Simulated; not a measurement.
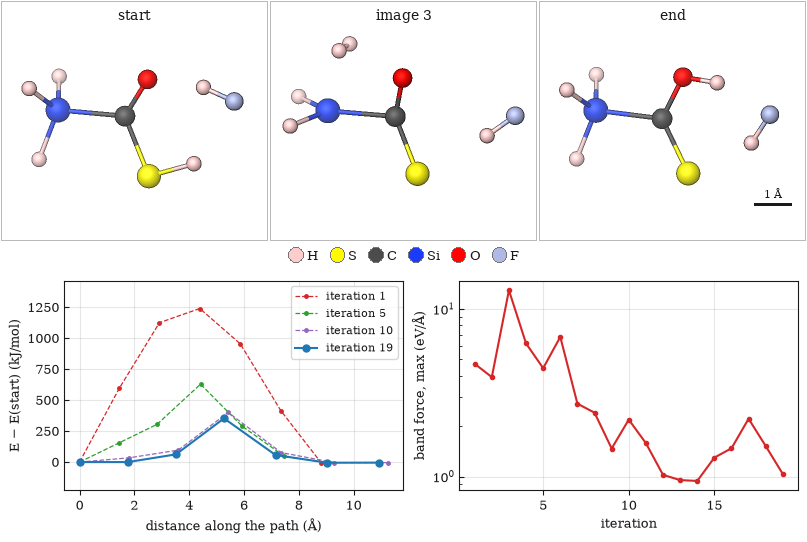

A nudged-elastic-band calculation for CH5FOSSi. Images are numbered from 0 (start) to 6 (end). The plot follows the band through its iterations. The picture is a ball-and-stick view, seen from a free direction.

Theory: RKS PBE0-D4/def2-SVP.

Input
```yaml
crystal:
  periodic: [false, false, false]
  atoms:
    - {symbol: H, position_ang: [1.666732, 1.025916, -1.314350]}
    - {symbol: S, position_ang: [1.681947, -0.091004, -0.549641]}
    - {symbol: C, position_ang: [0.013382, 0.019017, -0.020715]}
    - {symbol: Si, position_ang: [-0.582304, -1.376124, 1.165448]}
    - {symbol: O, position_ang: [-0.759879, 0.900641, -0.350771]}
    - {symbol: H, position_ang: [-0.188416, 2.039797, -1.346537]}
    - {symbol: F, position_ang: [0.369207, 2.565212, -1.911867]}
    - {symbol: H, position_ang: [-0.994023, -0.717022, 2.426223]}
    - {symbol: H, position_ang: [0.527146, -2.332056, 1.395240]}
    - {symbol: H, position_ang: [-1.733892, -2.034473, 0.507071]}
basis:
  gaussian: {orbitals: def2-SVP}
hamiltonian: {xc: pbe0, dispersion: d4}
neb:
  images: 5
  climbing: true
  max_iterations: 30
  initial_path: idpp
  final_atoms:
    - {symbol: H, position_ang: [1.399764, 1.625013, -1.620512]}
    - {symbol: S, position_ang: [1.679123, -0.077099, -0.539435]}
    - {symbol: C, position_ang: [0.116825, -0.024915, -0.029535]}
    - {symbol: Si, position_ang: [-0.590196, -1.349364, 1.146664]}
    - {symbol: O, position_ang: [-0.760507, 0.893154, -0.360269]}
    - {symbol: H, position_ang: [-1.768484, -1.961847, 0.485217]}
    - {symbol: F, position_ang: [0.831978, 2.344488, -1.921223]}
    - {symbol: H, position_ang: [-1.010341, -0.663141, 2.393230]}
    - {symbol: H, position_ang: [0.463369, -2.350829, 1.411137]}
    - {symbol: H, position_ang: [-0.361632, 1.564439, -0.965174]}
```

Run as
```bash
dft run in.yaml --threads 4 --pin off --events-out ev --progress --plain --max-ram 9574MiB
```

### How did the profile develop, and is the result final?

The result isn't final. The run hit its time limit after 19 iterations, unconverged. The largest component of the band force went from 4.7 to 1 eV/Å. The barrier read from it is provisional: over the last two iterations the highest image moved from 388.0 kJ/mol to 352.8 kJ/mol. The largest force component is 0.23 eV/Å at the start and 0.28 eV/Å at the end; unless such forces sit on atoms held in place, that end is no minimum, and the barrier measured from it can be far off. The settings are unsound (end atoms swapped), so the numbers of this run aren't to be trusted. The first iteration put the highest image at 1239.4 kJ/mol. The highest point, image 3, lies 352.8 kJ/mol above the start and 357.1 kJ/mol above the end; the end is at −4.4 kJ/mol relative to the start. Image 5 lies below both ends, at −5.1 kJ/mol, which may mean an intermediate minimum or an end that is no minimum.

The run behind this (10 atoms in its input) was stopped at its time limit after 2.5 min of wall time on 4 threads of Arm Neoverse V1. The host was shared, so the time is rough. The program was a development build.
